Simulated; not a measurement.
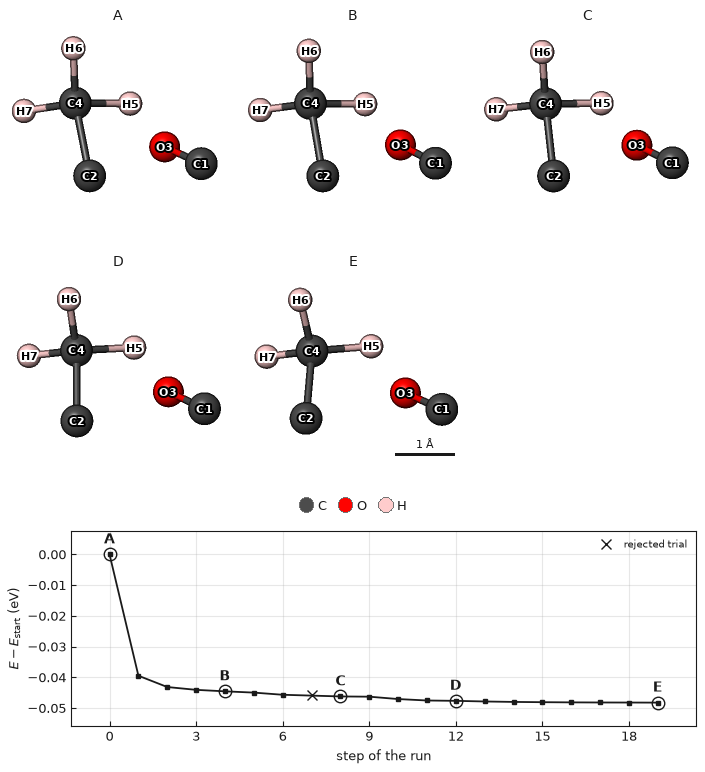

Frames of a relaxation of C3H3O (charge +1), marked on the history of the run. Style: ball-and-stick. Shown from a free direction.



These are results of RKS PBE0-D4/def2-TZVP, not measurements.

Input
```yaml
crystal:
  periodic: [false, false, false]
  atoms:
    - {symbol: C, position_ang: [1.387523, -2.329270, 1.353302]}
    - {symbol: C, position_ang: [-0.362366, -0.510194, -0.785573]}
    - {symbol: O, position_ang: [0.839482, -1.441246, 0.859792]}
    - {symbol: C, position_ang: [-0.492515, 0.787643, -0.342361]}
    - {symbol: H, position_ang: [0.485380, 1.141322, -0.834021]}
    - {symbol: H, position_ang: [-0.503387, 1.082898, 0.735187]}
    - {symbol: H, position_ang: [-1.334403, 1.234940, -0.949583]}
basis:
  gaussian: {orbitals: def2-TZVP}
total_charge: 1
hamiltonian: {xc: pbe0, dispersion: d4}
relax: {f_tol: 0.005, max_steps: 200}
```

Run as
```bash
dft run in.yaml --threads 2 --pin off --events-out ev --progress --plain --max-ram 4352MiB
```

Q: Describe the path.

A: Over 18 accepted moves (19 points after the start) the energy falls by 0.048 eV. The largest force component goes from 1.7 to 0.004 eV/Å. The line search rejected the trial step at point 7 of the run, counted from 0. C2 moves most after the best rigid fit: 0.35 Å. Largest moves by element: C 0.35 Å, H 0.20 Å, O 0.11 Å. Near-neighbour distances that change, for instance: C4–H5 1.150 → 1.112 Å, C1–O3 1.154 → 1.133 Å, C4–H7 1.130 → 1.116 Å, C2–C4 1.378 → 1.364 Å. Among the angles between lasting bonds that change: C2–C4–H5 94.1° → 110.0°, C2–C4–H6 124.1° → 110.3°, H5–C4–H7 106.4° → 110.9°. Cost: 38 s on 2 threads of Arm Neoverse V1 (shared host). From step 0 to 4: H6 moves most (0.05 Å), energy −0.045 eV. From step 4 to 8: C2 moves most (0.08 Å), energy −0.002 eV. From step 8 to 12: C2 moves most (0.13 Å), energy −0.001 eV. From step 12 to 19: C2 moves most (0.12 Å), energy −0.001 eV.

```tsv
step	E − E(0), eV	largest force component, eV/Å	note
0	0.0000	1.6546	
1	-0.0394	0.2748	
2	-0.0431	0.1524	
3	-0.0440	0.0391	
4	-0.0445	0.0399	
5	-0.0449	0.1536	
6	-0.0456	0.0717	
7	-0.0456	0.2370	rejected
8	-0.0462	0.0483	
9	-0.0463	0.1589	
10	-0.0470	0.1496	
11	-0.0475	0.0333	
12	-0.0476	0.0170	
13	-0.0478	0.0408	
14	-0.0480	0.0574	
15	-0.0481	0.0395	
16	-0.0481	0.0159	
17	-0.0482	0.0135	
18	-0.0482	0.0242	
19	-0.0482	0.0040
```

Limits of the set-up: the start holds two separate molecules, 2.2 Å apart at their closest, whose relative position is a soft coordinate.
